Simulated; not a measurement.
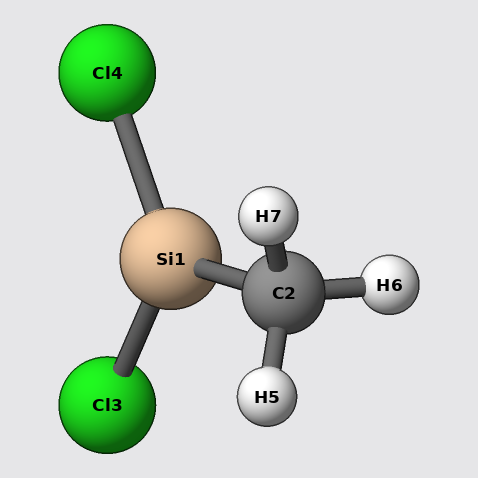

The questions are on Mulliken charges. State: charge +1, singlet. Computed geometry: PBE-D4/def2-SVP optimisation. No frequency run is at hand to confirm it as a minimum. Method: RKS PBE-D4/def2-SVP.

Give the Mulliken charges atom by atom.

```csv
atom,value (e)
Si1,0.70
C2,−0.29
Cl3,0.04
Cl4,0.04
H5,0.16
H6,0.17
H7,0.16
```

Mulliken values depend strongly on the basis set and can even reverse the polarity of a bond.

Timing: the run behind this (7 atoms in its input) took 5.5 s of wall time on 2 threads of Arm Neoverse V2. The host was shared with other jobs. The program was a development build.
